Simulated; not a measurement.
# Honeycomb BAs 5 layers: how its atoms lie

Honeycomb BAs 5 layers; a = 3.370 Å in the plane. This is the relaxed structure, by PBE with D3(BJ) dispersion.

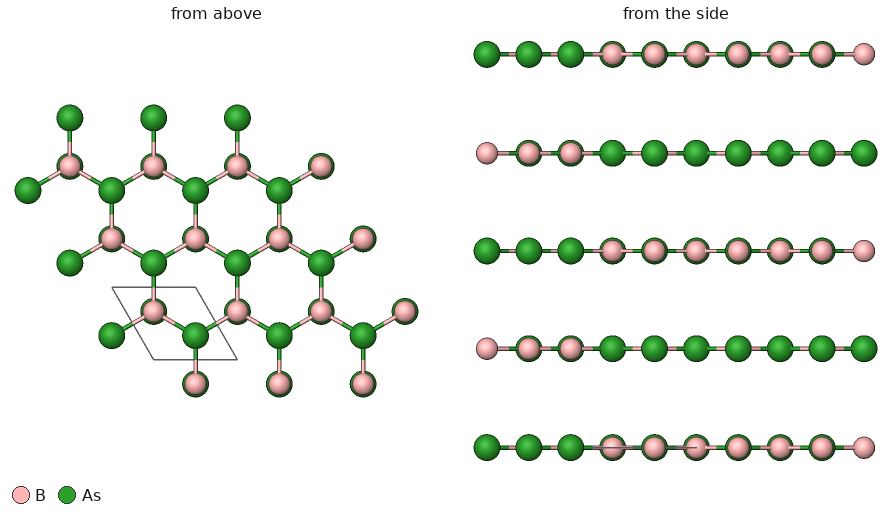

Five layers lie on one another. The gap between them, from the highest nuclei of one to the lowest of the next, measures 3.93 or 3.98 Å, and no bonds cross it. The closest atoms on its two sides are 3.98 Å apart. Each B has three As neighbours, 1.95 Å away, in a flat triangle. Each As has three B neighbours, 1.95 Å away, in a flat triangle.

The run (cell relaxation, PBE-D3(BJ), BAs, 10 atoms, k-mesh 12×12×1, cutoff 420 eV) took 4.6 min on 4 threads of Arm Neoverse V2, shared host.
